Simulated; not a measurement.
## Quasiparticle gap of GaP (zincblende (110) film, 3 layers)

Wanted: the fundamental gap of GaP (zincblende (110) film, 3 layers) with a many-body correction, and what it costs.

Main program and level: unnamed code; LDA, then G0W0 on it, plane waves, PAW.

**1. Starting point**

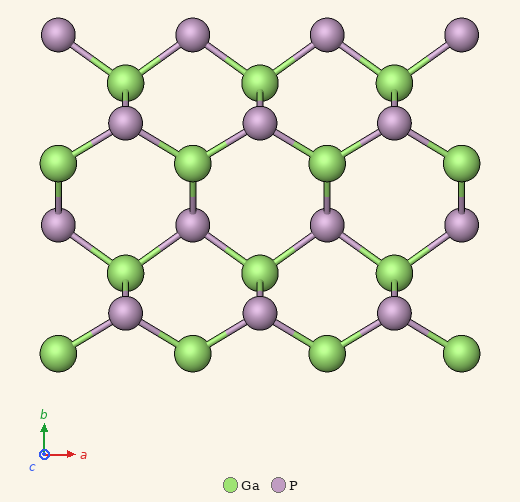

The cell as given, from above (gallium green, phosphorus pink). 3×2×1 cells are drawn. Some periodic images of atoms are drawn too.

The cell holds 6 atoms: 3 Ga and 3 P. Cell: a = 3.854 Å, b = 5.450 Å, c = 31.600 Å, α = 90.0°, β = 90.0°, γ = 90.0°. It derives from GaP. Vacuum lies along c.

The structure was relaxed with LDA (ions only). The runs that relaxed it are not among those shown. The default PAW set here is soft_2. Its files were made with PBE. The Coulomb interaction is cut off across the vacuum.

**2. The LDA band structure**

The cheap functional maps the bands first; the places of the edges decide which points the dearer methods must see.

This step: DFT, LDA, plane waves, PAW.

input.yaml reads:

```yaml
crystal:
  lattice:
    - [3.8540855109, 0.0, 0.0]
    - [0.0, 5.4505, 0.0]
    - [0.0, 0.0, 31.6]
  atoms:
    - { symbol: Ga, position: [0.0, 0.0376950748, 0.4510098201] }
    - { symbol: P, position: [0.5, 0.2501788372, 0.433708697] }
    - { symbol: Ga, position: [0.5, 0.4601960473, 0.5] }
    - { symbol: P, position: [0.0, 0.7140561288, 0.5] }
    - { symbol: Ga, position: [0.0, 0.0376950748, 0.5489901799] }
    - { symbol: P, position: [0.5, 0.2501788372, 0.566291303] }
  periodic: [true, true, false]
kpoints:
  mp_grid: { grid: [6, 4, 1] }
  band_path:
    path: [[0, 0, 0], [0.5, 0, 0], [0.5, 0.5, 0], [0, 0.5, 0], [0, 0, 0]]
    npoints: 6
hamiltonian:
  xc: lda
scf:
  occupations: { method: fermi_dirac, width: 0.02 }
  n_extra_bands: 6
output:
  eigenvalues: true
  write_density: true
  write_potential: true
  elf: true
  volumetric_format: npy
```

Started as:

```console
$ dft run input.yaml --threads 3 --pin off --max-ram 64512MiB --backend cuda --events-out ev --progress --plain --runs-dir out --devices 1 --max-vram 24GiB  # rebuilt from the run's record
```

Numbers of over 12 decimals in the logs are rounded to 6 here.

The program printed:

```text
scf.n_extra_bands = 6 over 27 filled bands (N_el = 54.0): the run solves 33 bands
GPUs: using 1 of 1 available (devices: 1).
Engine: dft, x86_64-unknown-linux-gnu
Pseudopotentials: kind: paw
Pseudopotential: Ga, paw, valence charge 13, recommended cutoff 420 eV (normal), Ga.paw
Pseudopotential: P, paw, valence charge 5, recommended cutoff 420 eV (normal), P.paw
Functional definition: SPW92
  exchange = slater_x
  correlation = pw_c
device memory: the entry about to start is reckoned to put 6.5 GiB on a device that reports 52.5 GiB free (of which the cap on the GPU budget leaves the run 24.0 GiB)
GPU FFT provider: cuFFT
GPU libraries: cuBLAS 13.8.2, cuFFT 12.4.0, cuSOLVER 12.3.4
Crystal: 6 atoms, lattice volume = 663.812 Å³
Basis set: ecut = 420 eV, 12991 PW (Γ)
Bands: 33, of which v1, the nominal top of the filled ones, is band 27 counted from 1 (26 counted from 0)
Symmetry: 4 space group operations
Space group: Pmm2 (ITA 25), of the structure as read, at distance tolerance 8.7e-5 Å
k-points: 12 of 24 (time reversal used)
Non-local potential: Ga, projectors of the file, l = 0: 2, l = 1: 2, l = 2: 3, l = 3: 1
Non-local potential: P, projectors of the file, l = 0: 2, l = 1: 2, l = 2: 2
PAW form: soft (Blöchl's): semilocal exchange-correlation on the pseudo side does not see the compensation charge
PAW frozen core: Ga, regenerated for the run's functional, and the local potential with it (the file was generated under x = pbe(κ = 0.804, μ = 0.219515), c = pbe(β = 0.066725))
PAW frozen core: P, regenerated for the run's functional, and the local potential with it (the file was generated under x = pbe(κ = 0.804, μ = 0.219515), c = pbe(β = 0.066725))
PAW one-centre angular grid: Ga, 590 points (default); XC on 64 Gauss nodes
PAW one-centre angular grid: P, 110 points (default); XC on 64 Gauss nodes
Initial density: superposition of atomic densities (neutral atoms: chi_scale 0, normalization atom), corrected by the library's trained network
Initial wavefunctions: pseudopotential atomic-orbital guess
GPU buffer pool allocated for 233280 grid points (all kernels)
GPU transforms: local potential and band sums: pruned to the plane-wave sphere, on 25×40×216
Functional: x = slater, c = lda
SCF iter   1: F=—  HF=-13298.524043 eV  |F-HF|=—  |Δ(HF+E_count)|=         —  Δρ=2.43e-3  dr2=3.35e-2  ethr=1.77e-3  ⟨swp⟩=12.5  Hψ=2677  notcnv=0
preconditioner: auto → Resta (q_TF=auto, 1.796 Å⁻¹)  ε∞=1.6  [insulator: Δε(μ)=0.260 eV  Ē_g=13.354 eV  σ=0.020 eV  W_gap=1.00  n_scr=58 (ndim 8)  ℏωp=10.6 eV  f_vac=0.760  D(μ)=0.01/eV (n_scr^D=0)  ε∞_Penn≈1.6  vacuum switching on, ρ_ref=1.3e-2 e/Å³]
SCF iter   2: F=—  HF=-13298.514506 eV  |F-HF|=—  |Δ(HF+E_count)|=   9.54e-3  Δρ=1.35e-3  dr2=7.50e-3  ethr=6.21e-5  ⟨swp⟩=4.2  Hψ=937  notcnv=0  defer=17
SCF iter   3: F=—  HF=-13298.513894 eV  |F-HF|=—  |Δ(HF+E_count)|=   6.12e-4  Δρ=4.62e-4  dr2=2.29e-3  ethr=1.39e-5  ⟨swp⟩=3.2  Hψ=901  notcnv=0  defer=17
SCF iter   4: F=—  HF=-13298.513613 eV  |F-HF|=—  |Δ(HF+E_count)|=   2.81e-4  Δρ=1.09e-4  dr2=1.19e-4  ethr=4.24e-6  ⟨swp⟩=2.9  Hψ=761  notcnv=0  defer=17
SCF iter   5: F=—  HF=-13298.513549 eV  |F-HF|=—  |Δ(HF+E_count)|=   6.32e-5  Δρ=3.61e-5  dr2=2.68e-5  ethr=2.21e-7  ⟨swp⟩=2.7  Hψ=648  notcnv=0  defer=17
SCF iter   6: F=—  HF=-13298.513714 eV  |F-HF|=—  |Δ(HF+E_count)|=   1.65e-4  Δρ=1.32e-5  dr2=1.16e-6  ethr=4.96e-8  ⟨swp⟩=3.0  Hψ=766  notcnv=0  defer=17
SCF iter   7: F=—  HF=-13298.513715 eV  |F-HF|=—  |Δ(HF+E_count)|=   4.05e-7  Δρ=3.83e-6  dr2=1.05e-7  ethr=2.14e-9  ⟨swp⟩=2.6  Hψ=715  notcnv=0  defer=17
SCF iter   8: F=-13298.513715 eV  HF=-13298.513715 eV  |F-HF|=4.98e-10  |Δ(HF+E_count)|=   4.11e-8  Δρ=1.20e-6  dr2=7.32e-9  ethr=1.85e-10  ⟨swp⟩=11.8  Hψ=1437  notcnv=0
SCF 1 converged in 8 iterations: F = -13298.513715 eV  dr2 = 7.32e-9
  greatest PAW one-centre occupation: 0.995 electrons in one spin orbital (limit 2), on the Ga atom at site 0 (counted from 0), in its partial waves of l = 2
device memory: the entry about to start is reckoned to put 4.8 GiB on a device that reports 57.9 GiB free (of which the cap on the GPU budget leaves the run 24.0 GiB)
NSCF: frozen V_eff on 25 k-points, pencils in batches of 32, up to order 148
WARN: The output density's exchange-correlation potential varies sharply where the density is thin. Do not read a vacuum level from v_tot or v_xc, or from such a field of the output density. On a cell that repeats whose density bears no net charge and no dipole along the vacuum's axis use v_es (v_loc + v_h of the components); under efield.dipole_correction with no amplitude use v_es + v_field, which holds any externa [...]
SCF converged after 8 iterations
Free energy (F): -13298.513715 eV
Harris-Foulkes:  -13298.513715 eV  (|F-HF|=4.98e-10)
Internal energy: -13298.513695 eV  (E = F + TS)
E sigma→0 (E₀):  -13298.513705 eV
Entropy (-TS):   -0.000020 eV (-0.003 meV/atom)
Fermi energy:    -5.491977 eV
--- Per-component energies (eV) ---
  E_band       = -850.677012
  E_kinetic    = 554.531298
  E_local      = -84786.581554  (includes V_loc(G=0)·N_el)
  E_nonlocal   = 1384.310775
  E_hartree    = 41806.681098
  E_xc         = -386.878665
  E_vxc        = -354.261604  (∫ρ·V_xc dr)
  E_paw        = -7356.004279  (= ΣΔE_a)
  E_vpaw       = -1262.044775  (= ΣTr[D̂ρ^β])
  E_aug_tail   = -0.000356  (compensation charges beyond the density's cutoff)
  E_ewald      = 35479.890495
  E_core_change = 5.537494  (= ΣΔE_core)
  E_smearing   = -0.000020  (= −TS)
  E_closure    = 0.000000  (closes the sum)
  Σ components = -13298.513715   (vs F -13298.513715, Δ=0.00e0)
--- Band table (eV; the first three rows and the last of 12) ---
[... rows of the band table ...]
```

Wall time 4.7 s (1 × NVIDIA H100 80GB HBM3 (shared by 3 runs) with 3 threads of AMD EPYC 7R13 (Zen 3), shared host); peak memory 1.2 GiB.

In the SCF lines HF is the Harris–Foulkes energy and dr2 the Hartree energy of the density residual, in eV; the loop may stop once dr2 is under the threshold and the program's other checks hold. Hψ counts applications of the Hamiltonian.

Numbers from this step:

| Item | Value |
| --- | --- |
| filled bands | 27 |
| gap | 0.2889 eV |
| valence top at | Γ |
| conduction bottom at | X |
| least direct gap | 0.6325 eV |
| cell height | 31.60 Å |
| thickness between outer atoms | 4.190 Å |
| ionisation potential (top face) | 5.636 eV |
| electron affinity (top face) | 5.348 eV |

The gap is indirect, with the least direct gap 0.34 eV higher.

The electronic bands at the labelled points (eV, zero at the top of the highest nominally filled band):

```tsv
point	band 24	band 25	band 26	band 27	band 28	band 29	band 30	band 31
Γ	-0.88	-0.71	-0.70	0.00	1.68	1.75	2.95	3.21
X	-1.88	-1.50	-1.33	-0.34	0.29	2.06	3.27	3.29
S	-2.35	-1.99	-0.53	-0.29	1.07	2.96	3.33	3.62
Y	-1.15	-0.95	-0.83	-0.14	1.04	2.20	2.73	3.63
Γ	-0.88	-0.71	-0.70	0.00	1.68	1.75	2.95	3.21
```

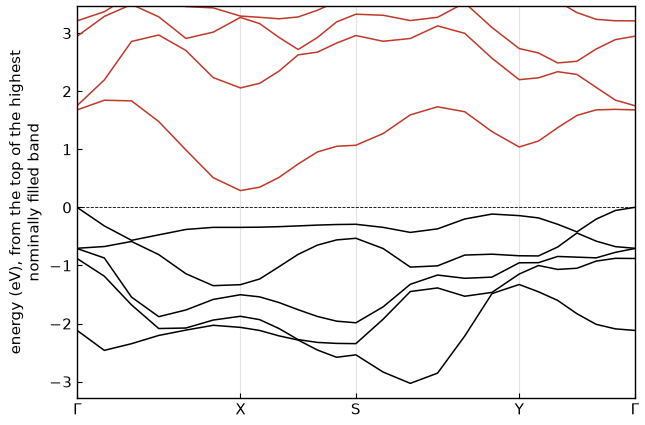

Electronic bands along the path; lines of filled and empty bands in two colours.

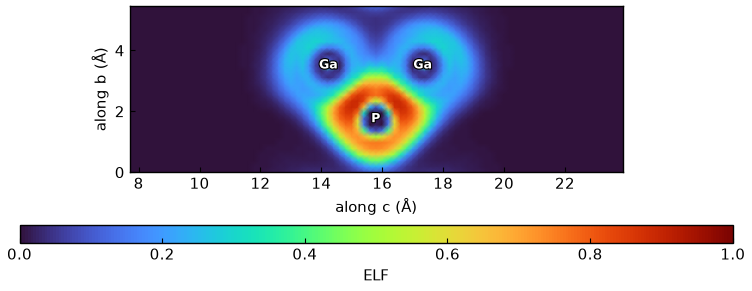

ELF in the cb plane at fractional x = 0.000, with atoms of Ga and P within 0.2 Å of it. It is the smooth field of the valence electrons, not physical close to the nuclei. The map starts off the cell's origin, so that atoms lie inside it. The far vacuum is left out of the map.

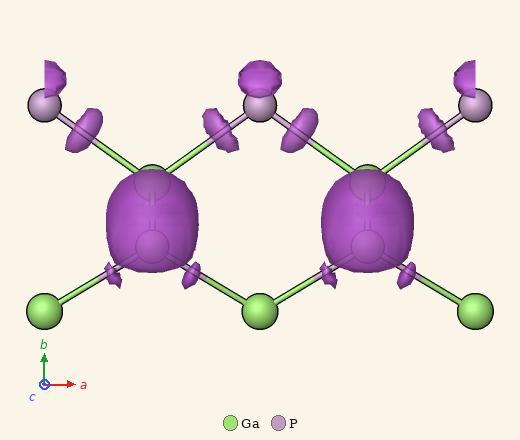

Surface of ELF = 0.85. 2×1×1 cells are drawn.

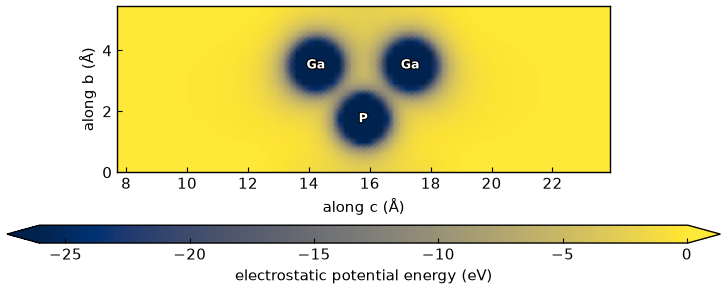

Electrostatic potential energy in the cb plane at fractional x = 0.000, with atoms of Ga and P within 0.2 Å of it. With pseudopotentials it is smooth inside the atoms' cores, unlike the true potential. The map starts off the cell's origin, so that atoms lie inside it. The far vacuum is left out of the map.

**3. One-shot GW**

G0W0 replaces the xc potential by the self-energy, built once from these orbitals. Only a window of levels is corrected, while the sums run over the empty bands that the input names.

This step: G0W0 on LDA, plane waves, PAW.

input.yaml, the sections that differ from step 2:

```yaml
kpoints:
  mp_grid: { grid: [6, 4, 1] }
scf:
  occupations: { method: fixed }
  convergence: { dr2_threshold: 1.0e-10 }
gw:
  n_empty_bands: 700
  ecut_chi: 60.0
  qp_bands: [v2, c2]
  qp_kpoints: band_edges
  screening: { model: contour_deformation }
# crystal, hamiltonian: as in step 2
# output: removed
```

The program printed:

```text
GPUs: using 1 of 1 available (devices: 1).
[...]
GPU FFT provider: cuFFT
GPU libraries: cuBLAS 13.8.2, cuFFT 12.4.0, cuSOLVER 12.3.4
Crystal: 6 atoms, lattice volume = 663.812 Å³
Basis set: ecut = 420 eV, 12991 PW (Γ)
Bands: 33, of which v1, the nominal top of the filled ones, is band 27 counted from 1 (26 counted from 0)
Symmetry: 4 space group operations
[...]
k-points: 12 of 24 (time reversal used)
[...]
GPU buffer pool allocated for 233280 grid points (all kernels)
[...]
SCF iter   1: F=—  HF=-13298.524038 eV  |F-HF|=—  |Δ(HF+E_count)|=         —  Δρ=2.49e-3  dr2=3.34e-2  ethr=1.77e-3  ⟨swp⟩=7.3  Hψ=1971  notcnv=0  defer=45
[...]
SCF iter  10: F=-13298.513712 eV  HF=-13298.513712 eV  |F-HF|=1.13e-10  |Δ(HF+E_count)|=  1.96e-10  Δρ=8.80e-8  dr2=5.52e-11  ethr=1.00e-12  ⟨swp⟩=16.7  Hψ=2297  notcnv=0
SCF 1 converged in 10 iterations: F = -13298.513712 eV  dr2 = 5.52e-11
[...]
NSCF: frozen V_eff on 12 k-points
the band table was solved once the SCF had ended and its energy, with any forces and stress, was formed, with the checks that follow a solve (2110 applications of the Hamiltonian). They found nothing against the state; the energy, forces and stress were not computed again (output.eigenvalues in the input reference)
[...]
G₀W₀ screening: q 1/12
[... further progress lines ...]
SCF converged after 10 iterations
Free energy (F): -13298.513712 eV
[...]
Internal energy: -13298.513712 eV  (E = F + TS)
E sigma→0 (E₀):  -13298.513712 eV
Fermi energy:    -5.636430 eV
[...]
--- Band table (eV; the first three rows and the last of 12) ---
[... rows of the band table ...]
--- G₀W₀: contour deformation, 8 samples at zero and on the imaginary axis and 2 off it, 24 q-points, 700 empty bands' worth ---
  eigenvalues of the whole cell's RPA ε∞ on this k-mesh (on a slab, of 1 + 4πα/V) = 1.1800, 2.7833, 4.1215; static W/v taken at q = 0 is 0.501134
  gw.qp_kpoints: band_edges: 12 of 12 stored k-points solved, in 1 pass; an edge of the gap read off the rows below is read off those points alone
    ik  band        ε_KS         Σx   Σc(E_QP)       V_xc       Z   E_QP_lin       E_QP  E_QP is
     0    26     -6.3406   -15.7484     1.3100   -14.1689  0.7059    -6.6133    -6.6101  root
     0    27     -5.6364   -16.9158     1.2139   -15.4250  0.7265    -5.9156    -5.9133  root
     0    28     -3.9581    -7.5771    -3.4834   -11.7306  0.7361    -3.2692    -3.2880  root
     0    29     -3.8845    -8.7256    -3.2627   -12.6924  0.7377    -3.1624    -3.1804  root
     1    26     -6.0769   -15.1097     1.4903   -13.2494  0.7048    -6.4529    -6.4469  root
     1    27     -6.0583   -16.6107     1.3427   -14.9735  0.7233    -6.3562    -6.3528  root
     1    28     -4.0525    -8.2177    -3.4170   -12.3413  0.7333    -3.3259    -3.3458  root
     1    29     -3.3472    -9.0550    -3.5483   -13.3967  0.7262    -2.5289    -2.5539  root
     2    26     -6.4690   -16.6228     1.5491   -14.7363  0.7142    -6.8102    -6.8064  root
     2    27     -5.7786   -15.6369     1.3425   -13.9903  0.7116    -6.0862    -6.0827  root
     2    28     -4.5966    -7.6270    -3.3170   -11.6816  0.7420    -3.8377    -3.8591  root
     2    29     -3.4375    -9.3190    -3.4951   -13.6444  0.7327    -2.5780    -2.6072  root
     3    26     -6.2232   -14.6262     1.6351   -12.5674  0.7032    -6.6582    -6.6469  root
     3    27     -6.2035   -15.6826     1.4916   -13.8361  0.7062    -6.5643    -6.5584  root
     3    28     -3.8024    -7.5800    -3.5273   -11.7528  0.7191    -3.1359    -3.1569  root
     3    29     -2.7791    -8.7825    -3.5114   -12.9714  0.7226    -2.0835    -2.1016  root
     4    26     -6.3404   -15.3462     1.4165   -13.5982  0.7062    -6.6769    -6.6719  root
     4    27     -5.9875   -15.2205     1.5508   -13.2814  0.7041    -6.3813    -6.3760  root
     4    28     -3.9033    -7.8499    -3.4181   -11.9180  0.7240    -3.2339    -3.2533  root
     4    29     -2.5617    -7.5585    -3.7141   -11.9857  0.7206    -1.8256    -1.8487  root
     5    26     -6.4577   -15.9260     1.6246   -13.9622  0.6989    -6.8013    -6.7969  root
     5    27     -5.8366   -15.4739     1.5034   -13.6065  0.7069    -6.2056    -6.2005  root
     5    28     -3.9892    -7.9316    -3.4890   -12.1231  0.7269    -3.2637    -3.2867  root
     5    29     -2.6394    -7.9923    -3.8162   -12.5496  0.7159    -1.8724    -1.8982  root
     6    26     -6.7792   -15.1648     1.7696   -13.0161  0.6847    -7.1660    -7.1583  root
     6    27     -6.0162   -14.9846     1.6577   -12.9152  0.6981    -6.4355    -6.4280  root
     6    28     -4.6486    -7.5321    -3.2368   -11.3647  0.7301    -4.0375    -4.0528  root
     6    29     -2.9349    -8.0734    -3.7546   -12.5708  0.7213    -2.1661    -2.1921  root
     7    26     -6.5959   -15.0941     1.5547   -13.1932  0.6952    -6.9474    -6.9421  root
     7    27     -6.0347   -15.0265     1.6825   -12.9347  0.6969    -6.4516    -6.4439  root
     7    28     -4.4898    -7.3843    -3.3082   -11.3014  0.7296    -3.8663    -3.8809  root
     7    29     -2.8347    -8.5097    -3.6253   -12.8905  0.7276    -2.0580    -2.0792  root
     8    26     -6.6642   -14.6724     1.4276   -12.9184  0.6976    -6.9960    -6.9906  root
     8    27     -6.0680   -15.0427     1.7256   -12.9029  0.6960    -6.4908    -6.4820  root
     8    28     -4.0437    -7.8812    -3.3924   -11.9015  0.7189    -3.3989    -3.4158  root
     8    29     -2.7283    -8.7223    -3.7459   -13.2986  0.7263    -1.8688    -1.8978  root
     9    26     -6.9675   -15.0054     2.0918   -12.5111  0.6604    -7.3801    -7.3702  root
     9    27     -5.9801   -15.0875     1.7091   -12.9689  0.6954    -6.3965    -6.3897  root
     9    28     -5.3476    -7.0012    -3.1594   -10.7331  0.7410    -4.7641    -4.7752  root
     9    29     -3.5794    -7.9346    -3.5597   -12.2191  0.7311    -2.8341    -2.8547  root
    10    26     -6.4460   -15.3247     1.6353   -13.3236  0.6965    -6.8173    -6.8117  root
    10    27     -5.9554   -15.1655     1.6876   -13.0701  0.6971    -6.3696    -6.3633  root
    10    28     -4.8893    -7.3031    -3.3333   -11.2577  0.7349    -4.2534    -4.2681  root
    10    29     -3.0104    -7.5643    -3.6877   -11.9596  0.7263    -2.2841    -2.3027  root
    11    26     -6.1687   -15.3573     1.4509   -13.5554  0.7077    -6.5247    -6.5196  root
    11    27     -5.9271   -15.2425     1.6722   -13.1657  0.6979    -6.3377    -6.3317  root
    11    28     -4.5662    -7.5205    -3.3419   -11.5370  0.7327    -3.8718    -3.8915  root
    11    29     -2.6776    -8.1146    -3.9496   -12.8172  0.7233    -1.9061    -1.9247  root
```

It took 59 s on 1 × NVIDIA H100 80GB HBM3 (shared by 3 runs) with 3 threads; peak memory 4.4 GiB.

Numbers from this step:

| Quantity | Value |
| --- | --- |
| bands summed | 727 |
| plane waves in the screening matrix | 717 |
| q-points in the mesh | 24 |
| G0W0 gap on the mesh | 1.138 eV |
| k of the valence top | 0, 0, 0 |
| k of the conduction bottom | -0.5, 0, 0 |
| starting gap on the mesh | 0.2888 eV |
| Z at the valence top | 0.7265 |
| Z at the conduction bottom | 0.7410 |
| least direct G0W0 gap on the computed points | 1.614 eV |

The gap on the mesh goes from 0.29 eV to 1.14 eV, a correction of +0.85 eV. Between the two edge states, bare exchange in place of the xc potential would open the gap by 5.22 eV, and correlation takes back 4.37 eV.

(Continued in part 2 of 2.)

[Paths, hosts, dates, memory and timing lines, banners, echoed tables and standing remarks are left out of the program output.]

[Logs are printed without paths, hosts, clocks, repeated set-up lines and the standing remarks that a program may print on its own settings, such as how far it seeks lower states.]

[Runs of the session that timed out or met a known fault of the program may be left out.]

[Cells called generated may have been cut or substituted from an entry of the Crystallography Open Database or the Materials Project.]

[Hosts, paths, dates, database ids (printed as entryN), source tags and the programs' standing remarks are cut or masked in the printed files.]
